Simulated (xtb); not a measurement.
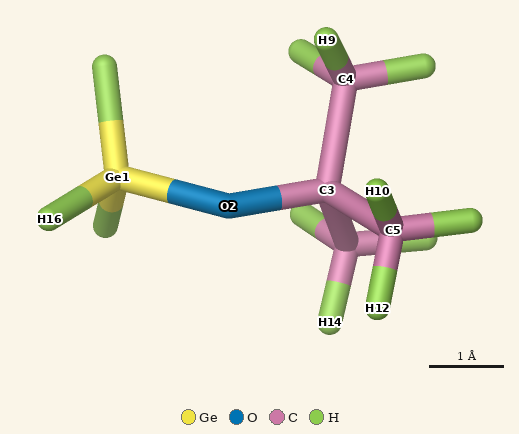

*The structure as given in the input (stick view, seen at a tilt; atoms are numbered from 1 in the order of the input). Sticks mark near contacts.*

C4H12GeO: single-point calculation

C4H12GeO (Ge(OtBu)H3), computed with GFN2-xTB (xtb 6.7.1).

The geometry comes from this level: GFN2-xTB.

**Input (start.xyz)**
```
18
start
Ge     1.32629    -0.05385    -2.05541
O      1.09465    -0.02636    -0.34011
C     -0.08598     0.00757     0.44261
C     -0.96516    -1.20507     0.13749
C      0.37898    -0.03283     1.90086
C     -0.86315     1.29625     0.17432
H     -1.82167    -1.23188     0.80588
H     -1.31946    -1.15341    -0.89153
H     -0.38712    -2.11809     0.26115
H      0.94353    -0.94434     2.07973
H     -0.47228    -0.00154     2.57490
H      1.02635     0.81648     2.10192
H     -1.21515     1.30612    -0.85683
H     -0.21415     2.15520     0.32820
H     -1.71832     1.37117     0.84087
H      2.81337    -0.06503    -2.10226
H      0.74808     1.16682    -2.72074
H      0.73119    -1.28721    -2.68107
```

**File detailed.inp**
```
$scc
   broydamp=1.0
$end
```

Run as:
```bash
xtb start.xyz -I detailed.inp > xtb.out 2> xtb.err
```

**The program's output**
```
* xtb version 6.7.1
   ID    Z sym.   atoms
    1   32 Ge     1
    2    8 O      2
    3    6 C      3-6
    4    1 H      7-18

           -------------------------------------------------
          |                Calculation Setup                |
           -------------------------------------------------

          program call               : xtb start.xyz -I detailed.inp
          coordinate file            : start.xyz
          omp threads                :                     1

           -------------------------------------------------
          |                 G F N 2 - x T B                 |
           -------------------------------------------------

      * Hamiltonian:
        H0-scaling (s, p, d)           1.850000    2.230000    2.230000
        zeta-weighting                 0.500000
      * Dispersion:
        s8                             2.700000
        a1                             0.520000
        a2                             5.000000
        s9                             5.000000
      * Repulsion:
        kExp                           1.500000    1.000000
        rExp                           1.000000
      * Coulomb:
        alpha                          2.000000
        third order                    shell-resolved
        anisotropic                    true
        a3                             3.000000
        a5                             4.000000
        cn-shift                       1.200000
        cn-exp                         4.000000
        max-rad                        5.000000

          ...................................................
          :                      SETUP                      :
          :.................................................:
          :  # basis functions                  42          :
          :  # atomic orbitals                  41          :
          :  # shells                           25          :
          :  # electrons                        38          :
          :  max. iterations                   250          :
          :  Hamiltonian                  GFN2-xTB          :
          :  restarted?                      false          :
          :  GBSA solvation                  false          :
          :  PC potential                    false          :
          :  electronic temp.          300.0000000     K    :
          :  accuracy                    1.0000000          :
          :  -> integral cutoff          0.2500000E+02      :
          :  -> integral neglect         0.1000000E-07      :
          :  -> SCF convergence          0.1000000E-05 Eh   :
          :  -> wf. convergence          0.1000000E-03 e    :
          :  Broyden damping             1.0000000          :
          :  net charge                          0          :
          :  unpaired electrons                  0          :
          ...................................................

 iter      E             dE          RMSdq      gap      omega  full diag
   1    -20.8487656 -0.208488E+02  0.345E+00    6.31       0.0  T
   2    -20.3792617  0.469504E+00  0.780E+00    8.39       1.0  T
   3    -20.7503106 -0.371049E+00  0.489E+00    8.47       1.0  T
   4    -20.6553730  0.949376E-01  0.357E+00    9.44       1.0  T
   5    -20.9252010 -0.269828E+00  0.103E+00    7.56       1.0  T
   6    -20.9292061 -0.400504E-02  0.563E-01    7.65       1.0  T
   7    -20.9290704  0.135617E-03  0.442E-01    7.63       1.0  T
   8    -20.9294692 -0.398743E-03  0.276E-01    7.68       1.0  T
   9    -20.9295998 -0.130597E-03  0.438E-02    7.73       1.0  T
  10    -20.9296018 -0.197387E-05  0.208E-02    7.73       1.1  T
  11    -20.9296022 -0.427666E-06  0.794E-03    7.73       3.0  T
  12    -20.9296022 -0.342217E-07  0.680E-04    7.73      34.7  T
  13    -20.9296022 -0.237623E-09  0.399E-04    7.73      59.1  T

   *** convergence criteria satisfied after 13 iterations ***

         #    Occupation            Energy/Eh            Energy/eV
      -------------------------------------------------------------
         1        2.0000           -0.6820978             -18.5608
       ...           ...                  ...                  ...
        13        2.0000           -0.4586608             -12.4808
        14        2.0000           -0.4564725             -12.4212
        15        2.0000           -0.4557700             -12.4021
        16        2.0000           -0.4380491             -11.9199
        17        2.0000           -0.4343672             -11.8197
        18        2.0000           -0.4154220             -11.3042
        19        2.0000           -0.4070325             -11.0759 (HOMO)
        20                         -0.1229750              -3.3463 (LUMO)
        21                         -0.1010231              -2.7490
        22                         -0.0900939              -2.4516
        23                         -0.0131571              -0.3580
        24                          0.0391260               1.0647
       ...                                ...                  ...
        41                          1.1390797              30.9959
      -------------------------------------------------------------
                  HL-Gap            0.2840575 Eh            7.7296 eV
             Fermi-level           -0.2650038 Eh           -7.2111 eV

 SCC (total)                   0 d,  0 h,  0 min,  0.025 sec
 SCC setup                      ...        0 min,  0.000 sec (  0.712%)
 Dispersion                     ...        0 min,  0.000 sec (  0.743%)
 classical contributions        ...        0 min,  0.000 sec (  0.238%)
 integral evaluation            ...        0 min,  0.003 sec ( 12.363%)
 iterations                     ...        0 min,  0.013 sec ( 51.892%)
 molecular gradient             ...        0 min,  0.008 sec ( 32.818%)
 printout                       ...        0 min,  0.000 sec (  1.143%)

         :::::::::::::::::::::::::::::::::::::::::::::::::::::
         ::                     SUMMARY                     ::
         :::::::::::::::::::::::::::::::::::::::::::::::::::::
         :: total energy             -20.702920878767 Eh    ::
         :: gradient norm              0.000557154636 Eh/a0 ::
         :: HOMO-LUMO gap              7.729597929441 eV    ::
         ::.................................................::
         :: SCC energy               -20.929552952577 Eh    ::
         :: -> isotropic ES            0.019648296268 Eh    ::
         :: -> anisotropic ES          0.004469015244 Eh    ::
         :: -> anisotropic XC          0.008103700015 Eh    ::
         :: -> dispersion             -0.011854207920 Eh    ::
         :: repulsion energy           0.226632073810 Eh    ::
         :: add. restraining           0.000000000000 Eh    ::
         :: total charge               0.000000000000 e     ::
         :::::::::::::::::::::::::::::::::::::::::::::::::::::

           -------------------------------------------------
          |                Property Printout                |
           -------------------------------------------------

    * Orbital Energies and Occupations

         #    Occupation            Energy/Eh            Energy/eV
      -------------------------------------------------------------
         1        2.0000           -0.6820978             -18.5608
       ...           ...                  ...                  ...
         7        2.0000           -0.5261451             -14.3171
         8        2.0000           -0.5176810             -14.0868
         9        2.0000           -0.5149692             -14.0130
        10        2.0000           -0.4801769             -13.0663
        11        2.0000           -0.4800518             -13.0629
        12        2.0000           -0.4653824             -12.6637
        13        2.0000           -0.4586608             -12.4808
        14        2.0000           -0.4564725             -12.4212
        15        2.0000           -0.4557700             -12.4021
        16        2.0000           -0.4380491             -11.9199
        17        2.0000           -0.4343672             -11.8197
        18        2.0000           -0.4154220             -11.3042
        19        2.0000           -0.4070325             -11.0759 (HOMO)
        20                         -0.1229750              -3.3463 (LUMO)
        21                         -0.1010231              -2.7490
        22                         -0.0900939              -2.4516
        23                         -0.0131571              -0.3580
        24                          0.0391260               1.0647
        25                          0.0496101               1.3500
        26                          0.0947646               2.5787
        27                          0.1170226               3.1843
        28                          0.1247474               3.3945
        29                          0.1337996               3.6409
        30                          0.1713655               4.6631
       ...                                ...                  ...
        41                          1.1390797              30.9959
      -------------------------------------------------------------
                  HL-Gap            0.2840575 Eh            7.7296 eV
             Fermi-level           -0.2650038 Eh           -7.2111 eV

     #   Z          covCN         q      C6AA      α(0)
     1  32 Ge       3.627     0.198   168.149    23.302
     2   8 O        1.633    -0.345    19.826     6.010
     3   6 C        3.806     0.155    18.097     6.056
     4   6 C        3.757    -0.114    22.737     6.799
     5   6 C        3.758    -0.115    22.756     6.801
     6   6 C        3.757    -0.114    22.740     6.799
     7   1 H        0.925     0.041     2.435     2.440
     8   1 H        0.925     0.042     2.423     2.434
     9   1 H        0.925     0.047     2.360     2.402
    10   1 H        0.925     0.049     2.335     2.389
    11   1 H        0.925     0.040     2.453     2.449
    12   1 H        0.925     0.049     2.329     2.387
    13   1 H        0.925     0.042     2.428     2.437
    14   1 H        0.925     0.047     2.357     2.401
    15   1 H        0.925     0.041     2.439     2.442
    16   1 H        0.940    -0.010     3.231     2.810
    17   1 H        0.937    -0.026     3.545     2.944
    18   1 H        0.937    -0.025     3.536     2.940

 Mol. C6AA /au·bohr⁶  :       3046.795874
 Mol. C8AA /au·bohr⁸  :      96200.988254
 Mol. α(0) /au        :         86.243234

Wiberg/Mayer (AO) data.
largest (>0.10) Wiberg bond orders for each atom

 ---------------------------------------------------------------------------
     #   Z sym  total        # sym  WBO       # sym  WBO       # sym  WBO
 ---------------------------------------------------------------------------
     1  32 Ge   3.751 --     2 O    1.177    16 H    0.841    18 H    0.831
                            17 H    0.831
     2   8 O    2.310 --     1 Ge   1.177     3 C    0.951
     3   6 C    3.945 --     4 C    0.996     6 C    0.995     5 C    0.989
                             2 O    0.951
     4   6 C    3.996 --     3 C    0.996     7 H    0.985     9 H    0.984
                             8 H    0.976
     5   6 C    3.995 --     3 C    0.989    10 H    0.985    12 H    0.985
                            11 H    0.985
     6   6 C    3.996 --     3 C    0.995    15 H    0.985    14 H    0.984
                            13 H    0.977
     7   1 H    0.998 --     4 C    0.985
     8   1 H    0.998 --     4 C    0.976
     9   1 H    0.998 --     4 C    0.984
    10   1 H    0.998 --     5 C    0.985
    11   1 H    0.998 --     5 C    0.985
    12   1 H    0.998 --     5 C    0.985
    13   1 H    0.998 --     6 C    0.977
    14   1 H    0.998 --     6 C    0.984
    15   1 H    0.998 --     6 C    0.985
    16   1 H    0.999 --     1 Ge   0.841
    17   1 H    0.999 --     1 Ge   0.831
    18   1 H    0.999 --     1 Ge   0.831
 ---------------------------------------------------------------------------

Topologies differ in total number of bonds
Writing topology from bond orders to xtbtopo.mol

molecular dipole:
                 x           y           z       tot (Debye)
 q only:       -0.434       0.007       0.024
   full:       -0.574       0.012       0.178       1.527
molecular quadrupole (traceless):
                xx          xy          yy          xz          yz          zz
 q only:       -1.590       0.020      -0.467      -1.006       0.061       2.057
  q+dip:       -1.050       0.077       1.361       0.713      -0.030      -0.311
   full:       -1.134       0.044       0.719      -0.387       0.003       0.416

           -------------------------------------------------
          | TOTAL ENERGY              -20.702920878767 Eh   |
          | GRADIENT NORM               0.000557154636 Eh/α |
          | HOMO-LUMO GAP               7.729597929441 eV   |
           -------------------------------------------------

------------------------------------------------------------------------
------------------------------------------------------------------------
 total:
 *  cpu-time:     0 d,  0 h,  0 min,  0.045 sec
 * ratio c/w:     0.968 speedup
 SCF:
 *  cpu-time:     0 d,  0 h,  0 min,  0.025 sec
 * ratio c/w:     0.998 speedup
```

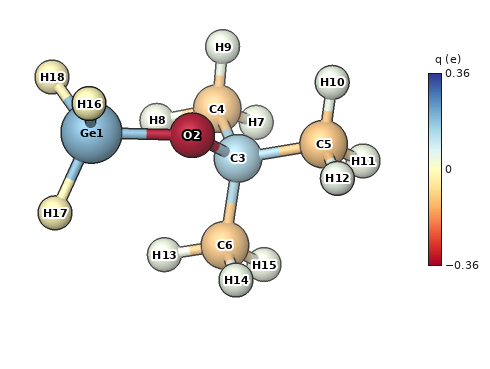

*Mulliken charges, as the colour of each atom (ball-and-stick view, seen at a tilt; atoms are numbered from 1 in the order of the input).*

By element: Ge +0.20, O −0.35, C −0.12 to +0.15 and H −0.03 to +0.05 e.

**Key numbers**

| quantity | value |
| --- | --- |
| outcome | converged |
| electrons treated | 38 |
| total energy | −20.702921 hartree |
| dispersion energy | −0.011854 hartree |
| basis functions | 42 |
| HOMO | −11.08 eV |
| LUMO | −3.35 eV |
| dipole moment | 1.53 D |
| hardware | 1 thread of Intel Xeon @ 2.50GHz (Skylake/Cascade Lake), 189 GiB of memory available, shared host |
| peak memory | 0.072 GiB |
